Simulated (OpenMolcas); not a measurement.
# C2H6Al (SMILES [CH3][Al][CH3]): a chain of runs

We compute a single-point energy (ROHF/ANO-R0), then a single-point energy (CASSCF(3,3)/ANO-R1), then an energy scan (CASPT2(3,3)/ANO-R1), then the energy along one coordinate (SC-NEVPT2(3,3)/ANO-R1), then the energy along one coordinate (MC-PDFT[tPBE](3,3)/ANO-R1) of C2H6Al. 

The calculation is run with OpenMolcas 26.06.

### Step 1. The system as given

C2H6Al: 9 atoms, total charge 0, spin state doublet. SMILES: `[CH3][Al][CH3]`. The coordinates come from a PBE0-D4/def2-TZVP relaxation.

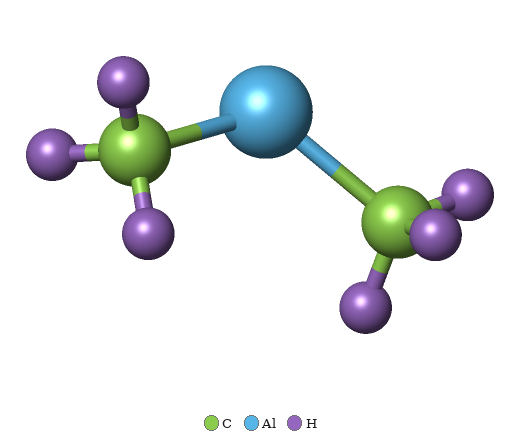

Viewed from a chosen angle; carbon green, aluminium blue, hydrogen purple.

### Step 2. The energy at ROHF/ANO-R0 (sfX2C) (run 1)

The input, input.xyz:

```xyz
9

C     -0.810700     1.130600    -0.941500
Al     0.731000     0.705500     0.211900
C      0.877300    -1.111400     0.957800
H     -1.467800     0.264500    -1.069000
H     -0.481900     1.460900    -1.931900
H     -1.401500     1.950000    -0.519700
H      0.915300    -1.838200     0.137400
H     -0.021800    -1.337900     1.543500
H      1.748700    -1.270300     1.594400
```

The input, step1.input:

```
&GATEWAY
COORD=input.xyz
BASIS=ANO-R0
GROUP=NoSym
&SEWARD
&SCF
UHF
SPIN=2
PRORBITALS=0
&RASSCF
FILEORB=$Project.UnaOrb
SPIN=2
NACTEL=1 0 0
INACTIVE=15
RAS2=1
OUTORBITALS=Canonical
ORBLISTING=Nothing
```

Command:

```bash
$ export MOLCAS_MEM=1860
$ pymolcas step1.input > step1.log
```

Log (excerpt; [...] marks lines left out):

```text
--- Start Module: gateway ---
[...]
--- Stop Module: gateway /rc=_RC_ALL_IS_WELL_ ---
[...]
      Basis functions           25
[...]
--- Start Module: scf ---
[...]
       Convergence after  13 Iterations
[...]
::    Total SCF energy                               -321.1210617039
[...]
      Total spin, S                                     0.5004396769
[...]
--- Stop Module: scf /rc=_RC_ALL_IS_WELL_ ---
--- Start Module: rasscf ---
[...]
      Number of active orbitals                  1
[...]
      Spin quantum number                      0.5
[...]
      Active orbitals                            1
[...]
      Number of CSFs                             1
[...]
      Number of root(s) required                 1
[...]
      Convergence after  7 iterations
[...]
      printout of CI-coefficients larger than  0.05 for root  1
      energy=    -321.120894
      conf/sym  1     Coeff  Weight
             1  u   1.00000 1.00000
      Natural orbitals and occupation numbers for root  1
      sym 1:   1.000000
      ************************************************************************************************************************
      *                                                    Final results                                                     *
[...]
::    RASSCF root number  1 Total energy:   -321.12089391
[...]
      Total electronic charge=   31.000000
      Total            charge=   -0.000000
[...]
      Dipole Moment (debye):
      Origin of the operator (angstrom)=    0.3473    0.3242    0.0993
                   X=  6.6970E-01               Y=  6.6386E-01               Z=  1.9728E-01           Total=  9.6339E-01
      Quadrupole Moment (debye*angstrom):
[...]
--- Stop Module: rasscf /rc=_RC_ALL_IS_WELL_ ---
[...]
```

It took 3.6 s on 1 thread of Arm Neoverse V1, shared host; peak memory 0.38 GiB.

### Step 3. A single-point energy at CASSCF(3,3)/ANO-R1 (sfX2C, RICD fitting) (run 2)

input.xyz is that of step 2.

The input, step2.inp:

```
* C2H6Al CASSCF
&gateway
coord=input.xyz
basis=ANO-R0
group=NoSym
&seward
&rasscf
fileorb=$CurrDir/step1.RasOrb
alter=2
1 14 15
1 17 21
spin=2
nactel=3 0 0
inactive=14
ras2=3
orblisting=Nothing
>>> COPY $Project.RunFile RUNFIL1
>>> COPY $Project.RasOrb INPORB
&gateway
coord=input.xyz
basis=ANO-R1
group=NoSym
ricd
&seward
>>> COPY $Project.RunFile RUNFIL2
&expbas
&rasscf
fileorb=$Project.ExpOrb
spin=2
nactel=3 0 0
inactive=14
ras2=3
orblisting=Nothing
orbappear=Compact
```

Command:

```bash
$ export MOLCAS_MEM=1860
$ pymolcas step2.inp > step2.log
```

Log (excerpt; [...] marks lines left out):

```text
--- Start Module: gateway ---
[...]
      Basis functions           25
[...]
      Number of active orbitals                  3
[...]
      Spin quantum number                      0.5
[...]
      Active orbitals                            3
[...]
      Number of CSFs                             8
[...]
      Number of root(s) required                 1
[...]
      Convergence after 18 iterations
[...]
      printout of CI-coefficients larger than  0.05 for root  1
      energy=    -321.131599
      conf/sym  111     Coeff  Weight
             1  2u0   0.99475 0.98953
             8  0u2   0.08722 0.00761
      Natural orbitals and occupation numbers for root  1
      sym 1:   1.980061   1.000983   0.018955
      ************************************************************************************************************************
      *                                                    Final results                                                     *
[...]
::    RASSCF root number  1 Total energy:   -321.13159858
[...]
      Basis functions           76
[...]
      Convergence after 16 iterations
[...]
::    RASSCF root number  1 Total energy:   -321.60993492
[...]
      Total electronic charge=   31.000000
      Total            charge=   -0.000000
[...]
```

Wall time 8.7 s (1 thread of Arm Neoverse V1, shared host); peak memory 0.38 GiB.

(Part 1 of 4 ends here.)
